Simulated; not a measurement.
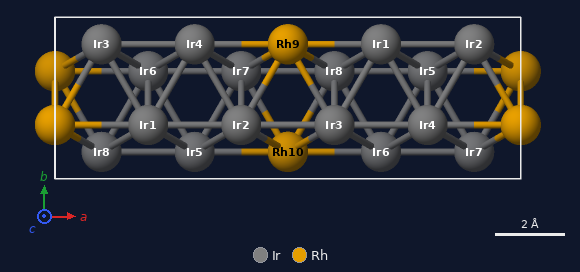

Starting structure of solid Ir4Rh (a generated structure, set up in Cmcm) (coarse preliminary run). Style: ball-and-stick. Shown: the conventional cell (2 times the calculation's cell), along the c axis. Lengths and directions refer to the drawn axes.

Theory: DFT PBE, scalar-relativistic, plane waves, PAW.

Input
```yaml
crystal:
  lattice:
    - [6.79064908, -2.35234985, 0.0]
    - [6.79064908, 2.35234985, 0.0]
    - [0.0, 0.0, 4.40891167]
  atoms:
    - { symbol: Ir, position: [0.86666667, 0.53333333, 0.75] }
    - { symbol: Ir, position: [0.06666667, 0.73333333, 0.75] }
    - { symbol: Ir, position: [0.26666667, 0.93333333, 0.75] }
    - { symbol: Ir, position: [0.46666667, 0.13333333, 0.75] }
    - { symbol: Ir, position: [0.13333333, 0.46666667, 0.25] }
    - { symbol: Ir, position: [0.53333333, 0.86666667, 0.25] }
    - { symbol: Ir, position: [0.73333333, 0.06666667, 0.25] }
    - { symbol: Ir, position: [0.93333333, 0.26666667, 0.25] }
    - { symbol: Rh, position: [0.66666667, 0.33333333, 0.75] }
    - { symbol: Rh, position: [0.33333333, 0.66666667, 0.25] }
basis:
  ecutwfc: 420
kpoints:
  mp_grid: { grid: [4, 4, 4] }
hamiltonian:
  xc: pbe
scf:
  occupations: { method: gaussian, width: 0.1 }
  lower_state_search: "off"
output:
  forces: true
  stress: true
  eigenvalues: true
relax:
  adjacent_minimum: "off"
  f_tol: 0.04
  max_steps: 70
  cell: { stress_tol: 0.4 }
```

Run as
```bash
dft run input.yaml --threads 4 --pin off --max-ram 8192MiB --backend cpu --events-out ev --progress --plain --runs-dir out
```

What does the optimiser find from here?

Over 2 accepted moves (4 points after the start) the energy falls by 9.9 meV per atom. The largest force component goes from 0.12 to 0.0037 eV/Å. Pressure: 8.77 GPa at the start and 0.03 GPa at the end. The line search rejected the trial step at point 1 of the run. The SCF was repeated once at an unchanged geometry on a basis and grid sized afresh for the cell, which shifted the energy by 0.2 meV per atom at most. The largest moves relative to the cell, 0.006 Å, are those of Ir1, Ir4, Ir5 and Ir6. Ir1 goes roughly along [−1 3 0]. By element the largest moves are Ir 0.006 Å, Rh 0.003 Å. The drawn cell changes as follows: a 13.581 → 13.705 Å (+0.9 %), b 4.705 → 4.747 Å (+0.9 %), c 4.409 → 4.440 Å (+0.7 %); the volume changes by +2.5 %. Among the contacts that change: Ir1–Ir2 2.716 → 2.747 Å, Ir1–Ir4 2.716 → 2.745 Å, Ir1–Ir5 2.705 → 2.733 Å, Rh9–Rh10 2.705 → 2.729 Å. The space group stays Cmcm (No. 63).

History of the run:

```csv
step,"E − E(0), meV/atom","largest force component, eV/Å","pressure, GPa","volume, Å³/atom",note
0,0.00,0.1219,8.77,14.086,
1,18.67,0.1365,-12.94,15.095,rejected
2,-9.57,0.0169,-0.79,14.478,
3,-9.68,0.0037,0.05,14.441,
4,-9.87,0.0037,0.03,14.441,"same geometry, new basis"
```

Final geometry:

```
Ir Rh
1.0
     6.85247   -2.37341    0.00000
     6.85247    2.37341    0.00000
     0.00000    0.00000    4.43953
Ir Rh
8 2
Direct
  0.86531 0.53412 0.75000
  0.06769 0.73256 0.75000
  0.26744 0.93231 0.75000
  0.46588 0.13469 0.75000
  0.13469 0.46588 0.25000
  0.53412 0.86531 0.25000
  0.73256 0.06769 0.25000
  0.93231 0.26744 0.25000
  0.66724 0.33276 0.75000
  0.33276 0.66724 0.25000
```

The end point in the same view:

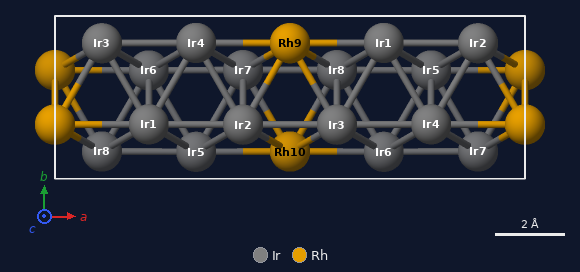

Time and hardware: a run of the PBE cell relaxation behind this (10 atoms in its input) needed 30 s on 4 threads of Arm Neoverse V1, with a peak memory of 0.76 GiB. The host was shared, and the program was a development build.
